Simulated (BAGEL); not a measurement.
# CH4FGaO (SMILES FC[O][GaH2]): HF/STO-3G (density fitting with qzvpp-jkfit)

Aim: the energy change on altering one bond length of CH4FGaO at HF/STO-3G (density fitting with qzvpp-jkfit), from 2 runs. 

The calculation is run with BAGEL 1.2.2.

12 further runs of the same task are left out: 11 that didn't finish, 1 set aside as unsound or not needed.

### 1 The structure to begin with

CH4FGaO: 8 atoms, total charge 0, spin state singlet. As SMILES, `FC[O][GaH2]`. The shape comes from GFN2-xTB, which is rough for such elements, and wasn't checked as a minimum. This is one conformer, not always the lowest.

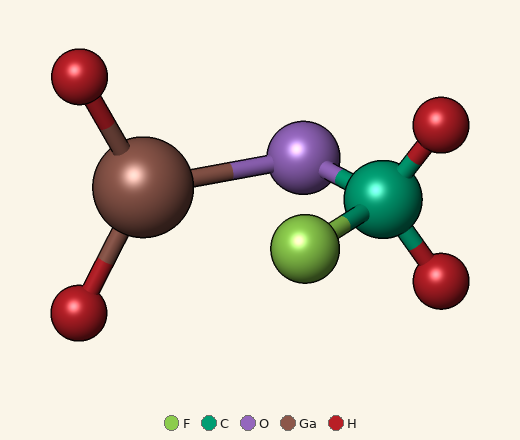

The structure, seen from a chosen angle (fluorine green, carbon teal, oxygen purple, gallium brown, hydrogen red).

### 2 The energy at HF/STO-3G (density fitting with qzvpp-jkfit)

Input file hf.json:

```json
{ "bagel" : [

{
  "title" : "molecule",
  "basis" : "sto-3g",
  "df_basis" : "qzvpp-jkfit",
  "angstrom" : "true",
  "geometry" : [
    { "atom" : "F", "xyz" : [    0.181860,    1.131370,   -0.596210 ] },
    { "atom" : "C", "xyz" : [   -1.063910,    0.408130,   -0.267680 ] },
    { "atom" : "O", "xyz" : [   -0.713550,   -0.717690,    0.348940 ] },
    { "atom" : "Ga", "xyz" : [    1.125270,   -0.689270,    0.419870 ] },
    { "atom" : "H", "xyz" : [   -1.619370,    1.118890,    0.357150 ] },
    { "atom" : "H", "xyz" : [   -1.547110,    0.265590,   -1.242110 ] },
    { "atom" : "H", "xyz" : [    1.760790,   -0.108770,    1.700100 ] },
    { "atom" : "H", "xyz" : [    1.876030,   -1.408260,   -0.720050 ] }
  ]
},
{ "title" : "hf" },
{ "title" : "print", "file" : "orbitals.molden", "orbitals" : "true" }

]}
```

The run is started by

```console
$ BAGEL_NUM_THREADS=1 BAGEL hf.json > hf.out
```

The log of the run:

```text
* using 1 threads per process

  ===============================================================
  ===============================================================

  *** Geometry ***

  { "atom" : "F", "xyz" : [      0.343666,      2.137979,     -1.126674 ] },
  { "atom" : "C", "xyz" : [     -2.010499,      0.771254,     -0.505842 ] },
  { "atom" : "O", "xyz" : [     -1.348414,     -1.356238,      0.659401 ] },
  { "atom" : "Ga", "xyz" : [      2.126452,     -1.302532,      0.793439 ] },
  { "atom" : "H", "xyz" : [     -3.060166,      2.114396,      0.674916 ] },
  { "atom" : "H", "xyz" : [     -2.923614,      0.501892,     -2.347248 ] },
  { "atom" : "H", "xyz" : [      3.327411,     -0.205546,      3.212723 ] },
  { "atom" : "H", "xyz" : [      3.545183,     -2.661226,     -1.360697 ] },

  Number of auxiliary basis functions:      567

  Since a DF basis is specified, we compute 2- and 3-index integrals:
    o Being stored without compression. Storage requirement is 0.006 GB

  Number of basis functions:       37
  Number of electrons      :       58

    * METHOD: MOLECULE                             0.23

  *** RHF ***

  === Nuclear Repulsion ===
   284.5153128620

      * DIIS with orbital gradients will be used.

  === RHF iteration (sto-3g) ===
      0      -2112.37214719          0.01664976           0.04
      1      -2112.48442139          0.00515201           0.03
      2      -2112.49480505          0.00108689           0.03
      3      -2112.49590568          0.00034225           0.03
      4      -2112.49604687          0.00020312           0.03
      5      -2112.49614043          0.00012159           0.03
      6      -2112.49618247          0.00007784           0.03
      7      -2112.49620681          0.00002742           0.03
      8      -2112.49620916          0.00001148           0.03
      9      -2112.49620948          0.00000610           0.03
     10      -2112.49620956          0.00000434           0.03
     11      -2112.49620962          0.00000295           0.03
     12      -2112.49620965          0.00000159           0.03
     13      -2112.49620967          0.00000060           0.03
     14      -2112.49620967          0.00000017           0.03
     15      -2112.49620967          0.00000008           0.03
     16      -2112.49620967          0.00000004           0.03
     17      -2112.49620967          0.00000003           0.03
     18      -2112.49620967          0.00000002           0.03
     19      -2112.49620967          0.00000001           0.03
    * SCF iteration converged.

    * Permanent dipole moment:
           (    0.117990,    -0.279806,     0.155970) a.u.

    * METHOD: HF                                   0.78

    * METHOD: PRINT                                0.00

  ===============================================================
```

It took 1.1 s on 1 thread of Arm Neoverse V2, shared host; peak memory 0.081 GiB.

### 3 The distorted shape at the same level

Input file calc.json:

```json
{ "bagel" : [

{
  "title" : "molecule",
  "basis" : "sto-3g",
  "df_basis" : "qzvpp-jkfit",
  "angstrom" : "true",
  "geometry" : [
    { "atom" : "F", "xyz" : [    0.086524,    1.044287,   -0.788262 ] },
    { "atom" : "C", "xyz" : [   -1.159246,    0.321047,   -0.459732 ] },
    { "atom" : "O", "xyz" : [   -0.808886,   -0.804773,    0.156888 ] },
    { "atom" : "Ga", "xyz" : [    1.029934,   -0.776353,    0.227818 ] },
    { "atom" : "H", "xyz" : [   -1.714706,    1.031807,    0.165098 ] },
    { "atom" : "H", "xyz" : [   -1.642446,    0.178507,   -1.434162 ] },
    { "atom" : "H", "xyz" : [    1.760790,   -0.108770,    1.700100 ] },
    { "atom" : "H", "xyz" : [    1.780694,   -1.495343,   -0.912102 ] }
  ]
},
{ "title" : "hf" },
{ "title" : "print", "file" : "orbitals.molden", "orbitals" : "true" }

]}
```

The run is started by

```console
$ BAGEL_NUM_THREADS=1 BAGEL calc.json > calc.out
```

The log of the run:

```text
* using 1 threads per process

  ===============================================================
  ===============================================================

  *** Geometry ***

  { "atom" : "F", "xyz" : [      0.163507,      1.973416,     -1.489599 ] },
  { "atom" : "C", "xyz" : [     -2.190657,      0.606691,     -0.868768 ] },
  { "atom" : "O", "xyz" : [     -1.528573,     -1.520801,      0.296475 ] },
  { "atom" : "Ga", "xyz" : [      1.946293,     -1.467095,      0.430514 ] },
  { "atom" : "H", "xyz" : [     -3.240325,      1.949833,      0.311990 ] },
  { "atom" : "H", "xyz" : [     -3.103773,      0.337329,     -2.710173 ] },
  { "atom" : "H", "xyz" : [      3.327411,     -0.205546,      3.212723 ] },
  { "atom" : "H", "xyz" : [      3.365024,     -2.825789,     -1.723623 ] },

  Number of auxiliary basis functions:      567

  Since a DF basis is specified, we compute 2- and 3-index integrals:
    o Being stored without compression. Storage requirement is 0.006 GB

  Number of basis functions:       37
  Number of electrons      :       58

    * METHOD: MOLECULE                             0.22

  *** RHF ***

  === Nuclear Repulsion ===
   282.8900706266

      * DIIS with orbital gradients will be used.

  === RHF iteration (sto-3g) ===
      0      -2112.33918635          0.01668652           0.04
      1      -2112.45274461          0.00515538           0.03
      2      -2112.46335991          0.00113733           0.04
      3      -2112.46461895          0.00038155           0.03
      4      -2112.46480792          0.00024532           0.03
      5      -2112.46495711          0.00016117           0.03
      6      -2112.46504556          0.00010355           0.03
      7      -2112.46509492          0.00004050           0.03
      8      -2112.46510085          0.00001795           0.03
      9      -2112.46510173          0.00001077           0.03
     10      -2112.46510203          0.00000816           0.03
     11      -2112.46510228          0.00000561           0.03
     12      -2112.46510244          0.00000300           0.03
     13      -2112.46510248          0.00000131           0.03
     14      -2112.46510249          0.00000061           0.03
     15      -2112.46510249          0.00000043           0.03
     16      -2112.46510249          0.00000028           0.03
     17      -2112.46510249          0.00000015           0.03
     18      -2112.46510249          0.00000007           0.03
     19      -2112.46510249          0.00000005           0.03
     20      -2112.46510249          0.00000003           0.03
     21      -2112.46510249          0.00000002           0.03
     22      -2112.46510249          0.00000001           0.03
     23      -2112.46510249          0.00000001           0.03
    * SCF iteration converged.

    * Permanent dipole moment:
           (    0.119255,    -0.282938,     0.173338) a.u.

    * METHOD: HF                                   0.93

    * METHOD: PRINT                                0.00

  ===============================================================
```

It took 1.3 s on 1 thread of Arm Neoverse V2, shared host; peak memory 0.081 GiB.

### 4 Outcome

At HF/STO-3G (density fitting with qzvpp-jkfit):

| quantity | value |
| --- | --- |
| first shape: total energy | -2112.49621 Eh |
| first shape: dipole moment | 0.87 D |
| first shape: HOMO energy | -7.25 eV |
| first shape: LUMO energy | 6.05 eV |
| first shape: HOMO–LUMO gap | 13.30 eV |
| distorted shape: total energy | -2112.46510 Eh |
| distorted shape: dipole moment | 0.90 D |
| distorted shape: HOMO energy | -6.99 eV |
| distorted shape: LUMO energy | 6.15 eV |
| distorted shape: HOMO–LUMO gap | 13.14 eV |
| energy change with the Ga4–H7 bond stretched from 1.543 to 1.774 Å | 0.846 eV |

What this shows: With the Ga4–H7 bond stretched from 1.543 to 1.774 Å the energy rises by 0.85 eV (81.7 kJ/mol). The first shape isn't relaxed at this level, so the change isn't measured from a minimum. The minimal basis adds a large error of its own.
